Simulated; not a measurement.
**Run report: C4H12F2N2Si, molecular dynamics (part 1 of 5)**

The run: molecular dynamics of C4H12F2N2Si. Method and program: RKS PBE0/STO-3G.

It belongs to a series of runs on one base structure; here: dynamics from the start. Figures and captions count atoms from 1; the log counts them from 0 in places.

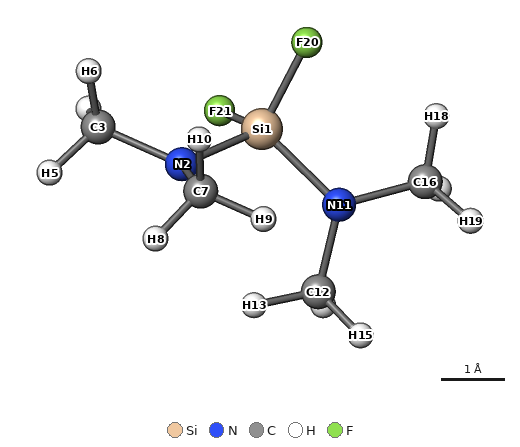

**Figure 1.** The input geometry (ball-and-stick view, seen at a tilt; atoms are numbered from 1 in the order of the input). Bond lengths as drawn: C–H 1.10 to 1.11 Å, C–N 1.48 Å, F–Si 1.63 Å and N–Si 1.73 Å.

**Input file**
```yaml
crystal:
  periodic: [false, false, false]
  atoms:
    - { symbol: Si, position_ang: [0.201021, 0.403775, 0.154963] }
    - { symbol: "N", position_ang: [0.103176, -0.292749, 1.740815] }
    - { symbol: C, position_ang: [-1.214545, -0.699041, 2.265489] }
    - { symbol: H, position_ang: [-1.85037, -1.027212, 1.427397] }
    - { symbol: H, position_ang: [-1.108808, -1.543917, 2.968853] }
    - { symbol: H, position_ang: [-1.745034, 0.1129, 2.803661] }
    - { symbol: C, position_ang: [1.031108, 0.161983, 2.793843] }
    - { symbol: H, position_ang: [1.212001, -0.645546, 3.525294] }
    - { symbol: H, position_ang: [1.994462, 0.433296, 2.333916] }
    - { symbol: H, position_ang: [0.658353, 1.040721, 3.358675] }
    - { symbol: "N", position_ang: [1.855912, 0.273372, -0.348417] }
    - { symbol: C, position_ang: [2.521042, -1.043631, -0.339958] }
    - { symbol: H, position_ang: [2.117471, -1.649495, 0.486671] }
    - { symbol: H, position_ang: [2.383602, -1.611498, -1.282806] }
    - { symbol: H, position_ang: [3.60806, -0.926425, -0.183205] }
    - { symbol: C, position_ang: [2.359149, 1.168523, -1.407667] }
    - { symbol: H, position_ang: [2.237512, 0.755111, -2.429557] }
    - { symbol: H, position_ang: [1.815859, 2.126015, -1.358539] }
    - { symbol: H, position_ang: [3.434493, 1.374902, -1.262812] }
    - { symbol: F, position_ang: [-0.181665, 1.980083, 0.033127] }
    - { symbol: F, position_ang: [-0.891699, -0.391266, -0.749843] }
basis:
  gaussian: { orbitals: STO-3G }
hamiltonian:
  xc: pbe0
md:
  timestep: 0.5
  n_steps: 300
  ensemble: nve
  temperature: 300.0
  initial_velocities: maxwell_boltzmann
  seed: 371936
  masses: [{ species: H, mass: 3.016 }]
```

Command:
```bash
dft run input.yaml --threads 1 --pin off --max-ram 2048MiB --backend cpu --events-out ev --progress --plain --runs-dir out
```

**What the program printed**
```
Engine: dft, x86_64-unknown-linux-gnu
Functional definition: PBE0
  parameter a = 0.25
  parameter kappa = 0.804
  parameter beta = 0.06672455060314922
  exchange = (1 - a)*pbe_x(kappa = kappa, mu = beta*pi^2/3) + a*exact_x
  correlation = pbe_c(beta = beta)
921 factors; integrals over basis functions are off by at most 1.3e-5 eV
mean field evaluation 1: about -20358.1318 eV, gradient 3.0e1 eV
mean field evaluation 2: about -20359.4914 eV, gradient 2.4e1 eV
mean field evaluation 4: about -20361.2748 eV, gradient 4.2e-1 eV
mean field evaluation 8: about -20361.2219 eV, gradient 2.9e-3 eV
mean field -20361.22187359 eV, -748.2611025226 hartree, gradient 4.1e-5 eV, S^2 0.000000; 0 other end points of the search recorded, 0 dependent functions left out
the calculation of the forces begins
reference -20361.22189764 eV, -748.2611034062 hartree; 41, 41 occupied and 20, 20 virtual orbitals, 921 factors
md step     0: t =     0.00 fs  T =   300.0 K  F+E_penalty+E_count = -20361.22187359 eV  E_kin = 0.736782 eV  conserved = -20360.48509160 eV  (21 SCF iters)
these checks for a lower state are left out or cut short: starts, cluster_reference, orbital_swaps, neighbouring_geometries, increment
921 factors; integrals over basis functions are off by at most 1.3e-5 eV
mean field evaluation 16: about -20361.2096 eV, gradient 2.3e-1 eV
mean field -20361.20983142 eV, -748.2606599810 hartree, gradient 1.4e-5 eV, S^2 0.000000; 0 other end points of the search recorded, 0 dependent functions left out
the calculation of the forces begins
reference -20361.20985546 eV, -748.2606608644 hartree; 41, 41 occupied and 20, 20 virtual orbitals, 921 factors
md step     1: t =     0.50 fs  T =   295.1 K  F+E_penalty+E_count = -20361.20983142 eV  E_kin = 0.724807 eV  conserved = -20360.48502418 eV  (25 SCF iters)
[... from here on the SCF iterations and repeated set-up lines of each step are left out, up to the last step ...]
md step     2: t =     1.00 fs  T =   281.1 K  F+E_penalty+E_count = -20361.17506442 eV  E_kin = 0.690294 eV  conserved = -20360.48477001 eV  (25 SCF iters)
md step     3: t =     1.50 fs  T =   259.5 K  F+E_penalty+E_count = -20361.12171670 eV  E_kin = 0.637360 eV  conserved = -20360.48435665 eV  (25 SCF iters)
md step     4: t =     2.00 fs  T =   233.1 K  F+E_penalty+E_count = -20361.05642447 eV  E_kin = 0.572583 eV  conserved = -20360.48384192 eV  (25 SCF iters)
md step     5: t =     2.50 fs  T =   205.2 K  F+E_penalty+E_count = -20360.98738808 eV  E_kin = 0.504080 eV  conserved = -20360.48330832 eV  (20 SCF iters)
md step     6: t =     3.00 fs  T =   179.2 K  F+E_penalty+E_count = -20360.92306661 eV  E_kin = 0.440218 eV  conserved = -20360.48284887 eV  (20 SCF iters)
md step     7: t =     3.50 fs  T =   158.1 K  F+E_penalty+E_count = -20360.87072299 eV  E_kin = 0.388178 eV  conserved = -20360.48254533 eV  (20 SCF iters)
md step     8: t =     4.00 fs  T =   143.6 K  F+E_penalty+E_count = -20360.83515701 eV  E_kin = 0.352711 eV  conserved = -20360.48244585 eV  (20 SCF iters)
md step     9: t =     4.50 fs  T =   136.6 K  F+E_penalty+E_count = -20360.81796224 eV  E_kin = 0.335411 eV  conserved = -20360.48255084 eV  (20 SCF iters)
md step    10: t =     5.00 fs  T =   136.3 K  F+E_penalty+E_count = -20360.81750521 eV  E_kin = 0.334688 eV  conserved = -20360.48281739 eV  (20 SCF iters)
md step    11: t =     5.50 fs  T =   141.0 K  F+E_penalty+E_count = -20360.82958182 eV  E_kin = 0.346408 eV  conserved = -20360.48317396 eV  (20 SCF iters)
md step    12: t =     6.00 fs  T =   148.6 K  F+E_penalty+E_count = -20360.84851271 eV  E_kin = 0.364968 eV  conserved = -20360.48354455 eV  (20 SCF iters)
md step    13: t =     6.50 fs  T =   156.5 K  F+E_penalty+E_count = -20360.86833823 eV  E_kin = 0.384474 eV  conserved = -20360.48386464 eV  (20 SCF iters)
md step    14: t =     7.00 fs  T =   162.8 K  F+E_penalty+E_count = -20360.88384332 eV  E_kin = 0.399751 eV  conserved = -20360.48409207 eV  (20 SCF iters)
md step    15: t =     7.50 fs  T =   165.7 K  F+E_penalty+E_count = -20360.89125753 eV  E_kin = 0.407052 eV  conserved = -20360.48420556 eV  (20 SCF iters)
md step    16: t =     8.00 fs  T =   164.7 K  F+E_penalty+E_count = -20360.88861769 eV  E_kin = 0.404415 eV  conserved = -20360.48420233 eV  (26 SCF iters)
md step    17: t =     8.50 fs  T =   159.5 K  F+E_penalty+E_count = -20360.87584168 eV  E_kin = 0.391750 eV  conserved = -20360.48409215 eV  (26 SCF iters)
md step    18: t =     9.00 fs  T =   150.9 K  F+E_penalty+E_count = -20360.85458853 eV  E_kin = 0.370695 eV  conserved = -20360.48389370 eV  (20 SCF iters)
md step    19: t =     9.50 fs  T =   140.2 K  F+E_penalty+E_count = -20360.82795852 eV  E_kin = 0.344325 eV  conserved = -20360.48363324 eV  (23 SCF iters)
md step    20: t =    10.00 fs  T =   129.0 K  F+E_penalty+E_count = -20360.80006247 eV  E_kin = 0.316718 eV  conserved = -20360.48334406 eV  (20 SCF iters)
md step    21: t =    10.50 fs  T =   119.1 K  F+E_penalty+E_count = -20360.77548019 eV  E_kin = 0.292415 eV  conserved = -20360.48306529 eV  (20 SCF iters)
md step    22: t =    11.00 fs  T =   112.3 K  F+E_penalty+E_count = -20360.75863700 eV  E_kin = 0.275801 eV  conserved = -20360.48283647 eV  (20 SCF iters)
md step    23: t =    11.50 fs  T =   110.1 K  F+E_penalty+E_count = -20360.75316249 eV  E_kin = 0.270469 eV  conserved = -20360.48269383 eV  (20 SCF iters)
md step    24: t =    12.00 fs  T =   113.5 K  F+E_penalty+E_count = -20360.76131264 eV  E_kin = 0.278649 eV  conserved = -20360.48266377 eV  (20 SCF iters)
md step    25: t =    12.50 fs  T =   122.5 K  F+E_penalty+E_count = -20360.78355619 eV  E_kin = 0.300799 eV  conserved = -20360.48275676 eV  (20 SCF iters)
md step    26: t =    13.00 fs  T =   136.6 K  F+E_penalty+E_count = -20360.81841147 eV  E_kin = 0.335447 eV  conserved = -20360.48296479 eV  (20 SCF iters)
md step    27: t =    13.50 fs  T =   154.4 K  F+E_penalty+E_count = -20360.86257704 eV  E_kin = 0.379315 eV  conserved = -20360.48326239 eV  (20 SCF iters)
md step    28: t =    14.00 fs  T =   174.2 K  F+E_penalty+E_count = -20360.91134200 eV  E_kin = 0.427732 eV  conserved = -20360.48360998 eV  (20 SCF iters)
md step    29: t =    14.50 fs  T =   193.5 K  F+E_penalty+E_count = -20360.95921351 eV  E_kin = 0.475252 eV  conserved = -20360.48396108 eV  (20 SCF iters)
md step    30: t =    15.00 fs  T =   210.3 K  F+E_penalty+E_count = -20361.00065833 eV  E_kin = 0.516390 eV  conserved = -20360.48426831 eV  (20 SCF iters)
md step    31: t =    15.50 fs  T =   222.5 K  F+E_penalty+E_count = -20361.03085380 eV  E_kin = 0.546364 eV  conserved = -20360.48449002 eV  (26 SCF iters)
md step    32: t =    16.00 fs  T =   228.7 K  F+E_penalty+E_count = -20361.04634893 eV  E_kin = 0.561753 eV  conserved = -20360.48459552 eV  (26 SCF iters)
md step    33: t =    16.50 fs  T =   228.4 K  F+E_penalty+E_count = -20361.04555404 eV  E_kin = 0.560986 eV  conserved = -20360.48456791 eV  (26 SCF iters)
md step    34: t =    17.00 fs  T =   221.7 K  F+E_penalty+E_count = -20361.02899727 eV  E_kin = 0.544589 eV  conserved = -20360.48440832 eV  (26 SCF iters)
md step    35: t =    17.50 fs  T =   209.8 K  F+E_penalty+E_count = -20360.99929233 eV  E_kin = 0.515154 eV  conserved = -20360.48413809 eV  (26 SCF iters)
md step    36: t =    18.00 fs  T =   194.2 K  F+E_penalty+E_count = -20360.96078696 eV  E_kin = 0.476989 eV  conserved = -20360.48379828 eV  (20 SCF iters)
md step    37: t =    18.50 fs  T =   177.3 K  F+E_penalty+E_count = -20360.91890368 eV  E_kin = 0.435459 eV  conserved = -20360.48344488 eV  (20 SCF iters)
md step    38: t =    19.00 fs  T =   161.3 K  F+E_penalty+E_count = -20360.87925362 eV  E_kin = 0.396115 eV  conserved = -20360.48313870 eV  (20 SCF iters)
md step    39: t =    19.50 fs  T =   148.1 K  F+E_penalty+E_count = -20360.84668383 eV  E_kin = 0.363752 eV  conserved = -20360.48293138 eV  (19 SCF iters)
md step    40: t =    20.00 fs  T =   139.1 K  F+E_penalty+E_count = -20360.82447257 eV  E_kin = 0.341619 eV  conserved = -20360.48285325 eV  (21 SCF iters)
md step    41: t =    20.50 fs  T =   134.8 K  F+E_penalty+E_count = -20360.81386627 eV  E_kin = 0.330962 eV  conserved = -20360.48290435 eV  (23 SCF iters)
md step    42: t =    21.00 fs  T =   134.8 K  F+E_penalty+E_count = -20360.81406824 eV  E_kin = 0.331010 eV  conserved = -20360.48305870 eV  (19 SCF iters)
md step    43: t =    21.50 fs  T =   138.2 K  F+E_penalty+E_count = -20360.82263544 eV  E_kin = 0.339362 eV  conserved = -20360.48327386 eV  (19 SCF iters)
md step    44: t =    22.00 fs  T =   143.6 K  F+E_penalty+E_count = -20360.83613279 eV  E_kin = 0.352628 eV  conserved = -20360.48350478 eV  (20 SCF iters)
md step    45: t =    22.50 fs  T =   149.5 K  F+E_penalty+E_count = -20360.85084435 eV  E_kin = 0.367131 eV  conserved = -20360.48371307 eV  (20 SCF iters)
md step    46: t =    23.00 fs  T =   154.5 K  F+E_penalty+E_count = -20360.86338604 eV  E_kin = 0.379513 eV  conserved = -20360.48387260 eV  (20 SCF iters)
md step    47: t =    23.50 fs  T =   157.6 K  F+E_penalty+E_count = -20360.87113745 eV  E_kin = 0.387169 eV  conserved = -20360.48396849 eV  (20 SCF iters)
md step    48: t =    24.00 fs  T =   158.2 K  F+E_penalty+E_count = -20360.87249065 eV  E_kin = 0.388495 eV  conserved = -20360.48399599 eV  (20 SCF iters)
md step    49: t =    24.50 fs  T =   155.9 K  F+E_penalty+E_count = -20360.86694159 eV  E_kin = 0.382984 eV  conserved = -20360.48395711 eV  (26 SCF iters)
md step    50: t =    25.00 fs  T =   151.1 K  F+E_penalty+E_count = -20360.85506076 eV  E_kin = 0.371200 eV  conserved = -20360.48386031 eV  (26 SCF iters)
md step    51: t =    25.50 fs  T =   144.4 K  F+E_penalty+E_count = -20360.83835828 eV  E_kin = 0.354639 eV  conserved = -20360.48371932 eV  (20 SCF iters)
md step    52: t =    26.00 fs  T =   136.6 K  F+E_penalty+E_count = -20360.81905656 eV  E_kin = 0.335503 eV  conserved = -20360.48355343 eV  (20 SCF iters)
md step    53: t =    26.50 fs  T =   128.8 K  F+E_penalty+E_count = -20360.79977996 eV  E_kin = 0.316394 eV  conserved = -20360.48338556 eV  (20 SCF iters)
md step    54: t =    27.00 fs  T =   122.1 K  F+E_penalty+E_count = -20360.78318969 eV  E_kin = 0.299950 eV  conserved = -20360.48323932 eV  (20 SCF iters)
md step    55: t =    27.50 fs  T =   117.5 K  F+E_penalty+E_count = -20360.77160761 eV  E_kin = 0.288472 eV  conserved = -20360.48313580 eV  (20 SCF iters)
md step    56: t =    28.00 fs  T =   115.5 K  F+E_penalty+E_count = -20360.76668224 eV  E_kin = 0.283593 eV  conserved = -20360.48308952 eV  (21 SCF iters)
md step    57: t =    28.50 fs  T =   116.5 K  F+E_penalty+E_count = -20360.76915381 eV  E_kin = 0.286047 eV  conserved = -20360.48310699 eV  (21 SCF iters)
md step    58: t =    29.00 fs  T =   120.3 K  F+E_penalty+E_count = -20360.77875610 eV  E_kin = 0.295572 eV  conserved = -20360.48318449 eV  (21 SCF iters)
md step    59: t =    29.50 fs  T =   126.6 K  F+E_penalty+E_count = -20360.79427650 eV  E_kin = 0.310967 eV  conserved = -20360.48330904 eV  (20 SCF iters)
md step    60: t =    30.00 fs  T =   134.5 K  F+E_penalty+E_count = -20360.81376266 eV  E_kin = 0.330301 eV  conserved = -20360.48346139 eV  (20 SCF iters)
md step    61: t =    30.50 fs  T =   143.0 K  F+E_penalty+E_count = -20360.83483460 eV  E_kin = 0.351217 eV  conserved = -20360.48361765 eV  (21 SCF iters)
md step    62: t =    31.00 fs  T =   151.2 K  F+E_penalty+E_count = -20360.85505238 eV  E_kin = 0.371297 eV  conserved = -20360.48375562 eV  (21 SCF iters)
md step    63: t =    31.50 fs  T =   158.2 K  F+E_penalty+E_count = -20360.87226765 eV  E_kin = 0.388410 eV  conserved = -20360.48385724 eV  (20 SCF iters)
md step    64: t =    32.00 fs  T =   163.3 K  F+E_penalty+E_count = -20360.88490670 eV  E_kin = 0.400996 eV  conserved = -20360.48391116 eV  (23 SCF iters)
md step    65: t =    32.50 fs  T =   166.2 K  F+E_penalty+E_count = -20360.89214308 eV  E_kin = 0.408228 eV  conserved = -20360.48391548 eV  (20 SCF iters)
md step    66: t =    33.00 fs  T =   167.0 K  F+E_penalty+E_count = -20360.89393270 eV  E_kin = 0.410057 eV  conserved = -20360.48387572 eV  (20 SCF iters)
md step    67: t =    33.50 fs  T =   165.8 K  F+E_penalty+E_count = -20360.89091693 eV  E_kin = 0.407111 eV  conserved = -20360.48380551 eV  (20 SCF iters)
md step    68: t =    34.00 fs  T =   163.1 K  F+E_penalty+E_count = -20360.88420714 eV  E_kin = 0.400484 eV  conserved = -20360.48372354 eV  (20 SCF iters)
md step    69: t =    34.50 fs  T =   159.4 K  F+E_penalty+E_count = -20360.87509568 eV  E_kin = 0.391447 eV  conserved = -20360.48364854 eV  (20 SCF iters)
md step    70: t =    35.00 fs  T =   155.2 K  F+E_penalty+E_count = -20360.86476243 eV  E_kin = 0.381167 eV  conserved = -20360.48359517 eV  (20 SCF iters)
md step    71: t =    35.50 fs  T =   150.9 K  F+E_penalty+E_count = -20360.85405255 eV  E_kin = 0.370484 eV  conserved = -20360.48356866 eV  (20 SCF iters)
md step    72: t =    36.00 fs  T =   146.5 K  F+E_penalty+E_count = -20360.84339610 eV  E_kin = 0.359832 eV  conserved = -20360.48356365 eV  (20 SCF iters)
md step    73: t =    36.50 fs  T =   142.2 K  F+E_penalty+E_count = -20360.83289151 eV  E_kin = 0.349325 eV  conserved = -20360.48356607 eV  (20 SCF iters)
md step    74: t =    37.00 fs  T =   138.0 K  F+E_penalty+E_count = -20360.82251698 eV  E_kin = 0.338957 eV  conserved = -20360.48355967 eV  (20 SCF iters)
md step    75: t =    37.50 fs  T =   133.9 K  F+E_penalty+E_count = -20360.81237599 eV  E_kin = 0.328843 eV  conserved = -20360.48353273 eV  (20 SCF iters)
md step    76: t =    38.00 fs  T =   130.0 K  F+E_penalty+E_count = -20360.80287172 eV  E_kin = 0.319387 eV  conserved = -20360.48348424 eV  (20 SCF iters)
md step    77: t =    38.50 fs  T =   126.8 K  F+E_penalty+E_count = -20360.79473122 eV  E_kin = 0.311308 eV  conserved = -20360.48342280 eV  (20 SCF iters)
md step    78: t =    39.00 fs  T =   124.4 K  F+E_penalty+E_count = -20360.78887469 eV  E_kin = 0.305511 eV  conserved = -20360.48336352 eV  (20 SCF iters)
md step    79: t =    39.50 fs  T =   123.3 K  F+E_penalty+E_count = -20360.78618261 eV  E_kin = 0.302860 eV  conserved = -20360.48332298 eV  (20 SCF iters)
md step    80: t =    40.00 fs  T =   123.8 K  F+E_penalty+E_count = -20360.78724706 eV  E_kin = 0.303934 eV  conserved = -20360.48331286 eV  (20 SCF iters)
md step    81: t =    40.50 fs  T =   125.8 K  F+E_penalty+E_count = -20360.79219333 eV  E_kin = 0.308856 eV  conserved = -20360.48333731 eV  (20 SCF iters)
md step    82: t =    41.00 fs  T =   129.2 K  F+E_penalty+E_count = -20360.80061554 eV  E_kin = 0.317224 eV  conserved = -20360.48339162 eV  (20 SCF iters)
md step    83: t =    41.50 fs  T =   133.6 K  F+E_penalty+E_count = -20360.81163544 eV  E_kin = 0.328169 eV  conserved = -20360.48346657 eV  (20 SCF iters)
md step    84: t =    42.00 fs  T =   138.6 K  F+E_penalty+E_count = -20360.82404845 eV  E_kin = 0.340499 eV  conserved = -20360.48354961 eV  (20 SCF iters)
md step    85: t =    42.50 fs  T =   143.7 K  F+E_penalty+E_count = -20360.83652060 eV  E_kin = 0.352893 eV  conserved = -20360.48362777 eV  (20 SCF iters)
md step    86: t =    43.00 fs  T =   148.3 K  F+E_penalty+E_count = -20360.84779467 eV  E_kin = 0.364105 eV  conserved = -20360.48368942 eV  (20 SCF iters)
md step    87: t =    43.50 fs  T =   151.9 K  F+E_penalty+E_count = -20360.85687690 eV  E_kin = 0.373151 eV  conserved = -20360.48372562 eV  (23 SCF iters)
md step    88: t =    44.00 fs  T =   154.5 K  F+E_penalty+E_count = -20360.86318387 eV  E_kin = 0.379453 eV  conserved = -20360.48373061 eV  (20 SCF iters)
md step    89: t =    44.50 fs  T =   155.9 K  F+E_penalty+E_count = -20360.86663719 eV  E_kin = 0.382935 eV  conserved = -20360.48370219 eV  (20 SCF iters)
md step    90: t =    45.00 fs  T =   156.4 K  F+E_penalty+E_count = -20360.86769710 eV  E_kin = 0.384054 eV  conserved = -20360.48364296 eV  (20 SCF iters)
md step    91: t =    45.50 fs  T =   156.3 K  F+E_penalty+E_count = -20360.86732282 eV  E_kin = 0.383764 eV  conserved = -20360.48355912 eV  (20 SCF iters)
md step    92: t =    46.00 fs  T =   156.1 K  F+E_penalty+E_count = -20360.86686025 eV  E_kin = 0.383397 eV  conserved = -20360.48346344 eV  (20 SCF iters)
```

Time and hardware: the PBE0/STO-3G dynamics run behind this (21 atoms in its input) took 27 min of wall time on one thread of Intel Xeon Platinum 8488C (Sapphire Rapids), with a peak memory of 0.2 GiB. The host was shared with other jobs. The program was a development build.
